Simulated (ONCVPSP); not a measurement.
Mn: pseudopotential generation

System: manganese (Mn, Z = 25), core [Ar], reference valence 3d4 (an ion of charge +3), valence charge 7.
Method: ONCV potential, PBE, scalar-relativistic, made with ONCVPSP 4.0.1.

### Input
```
# ATOM AND REFERENCE CONFIGURATION
# atsym  z   nc   nv     iexc    psfile
  Mn 25.00    5    1        4      upf
#
#   n    l    f
    1    0    2.00
    2    0    2.00
    2    1    6.00
    3    0    2.00
    3    1    6.00
    3    2    4.00
#
# PSEUDOPOTENTIAL AND OPTIMIZATION
# lmax
    2
#
#   l,   rc,      ep,       ncon, nbas, qcut
    0    1.35    0.34    4    7    4.40
    1    1.20    0.03    4    7    8.20
    2    1.30    0.00    5   10   13.60
#
# LOCAL POTENTIAL
# lloc, lpopt,  rc(5),   dvloc0
    4    5    0.95    2.00
#
# VANDERBILT-KLEINMAN-BYLANDER PROJECTORs
# l, nproj, debl
    0    2    1.80
    1    2    1.50
    2    2    3.90
#
# MODEL CORE CHARGE
# icmod, fcfact, rcfact
    3    5.00    1.15
#
# LOG DERIVATIVE ANALYSIS
# epsh1, epsh2, depsh
   -3.00    5.00    0.02
#
# OUTPUT GRID
# rlmax, drl
    6.00    0.01
#
# TEST CONFIGURATIONS
# ncnf
    4
# nvcnf
#   n    l    f
    2
    3    2    5.00
    4    0    2.00
#
    2
    3    2    5.00
    4    0    1.00
#
    1
    3    2    5.00
#
    2
    3    2    4.00
    4    0    2.00
#
```

Run as:
```bash
oncvpsp.x < Mn.dat > Mn.out
```

### The program's output (extracts)
```
ONCVPSP  (Optimized Norm-Conservinng Vanderbilt PSeudopotential)
scalar-relativistic version 4.0.1

#   n    l    f        energy (Ha)
    1    0    2.00    -2.3763748E+02
    2    0    2.00    -2.8703254E+01
    2    1    6.00    -2.4521935E+01
    3    0    2.00    -4.4771788E+00
    3    1    6.00    -3.3181826E+00
    3    2    4.00    -1.5141855E+00

Reference configufation results
  iterations    23
  all-electron total energy (Ha)   -1.15621816D+03

Begin loop to  construct optimized pseudo wave functions
and semi-local pseudopoentials for all angular momenta

   Wellstate for l =  0  n =  6
     eigenvalue =   0.3400
     asymptotic potential =   0.8400
     half-point radius =  4.6885

   Wellstate for l =  0  n =  6
     eigenvalue =   2.1400
     asymptotic potential =   2.6400
     half-point radius =  2.6429

Calculating optimized projector #   1

 for l=   0

    Fraction of norm inside rc  0.026611
    Optimizing pswf for qcut=   4.40 a_B^-1,  ecut=   9.69 Ha

optimize: ERROR ps0norm > uunorm, code will stop
```

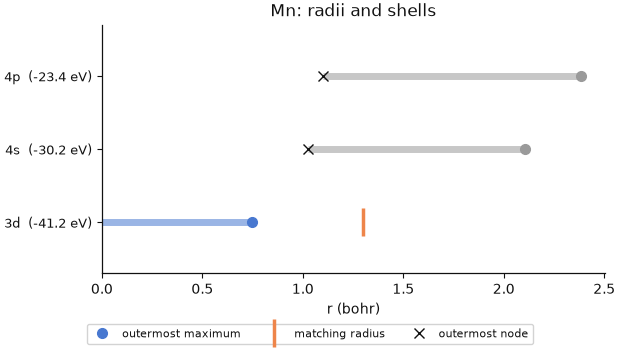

**Figure 1.** Outer shells of the all-electron reference atom: each bar runs from the outermost node (or the nucleus) to the outermost maximum of u(r); the tick is the radius chosen for the pseudo-wave. Shells without a tick have no pseudo-wave of their own. Levels, nodes and maxima are from ld1.x, scalar-relativistic.

- Radii against the shells: 3d: 1.30 bohr, outside the maximum.

### Outcome

- outcome: ended with an error
- hardware: 1 CPU thread, shared host

### Diagnosis

The generator stopped with the message “optimize: ERROR ps0norm > uunorm, code will stop”. In words: the continuity conditions at rc already need more norm inside rc than the all-electron wave has, so norm conservation cannot be met. It was at work on the s channel when it stopped.

The ONCVPSP run behind this lasted 0.33 s of wall time on one thread (processor not recorded).
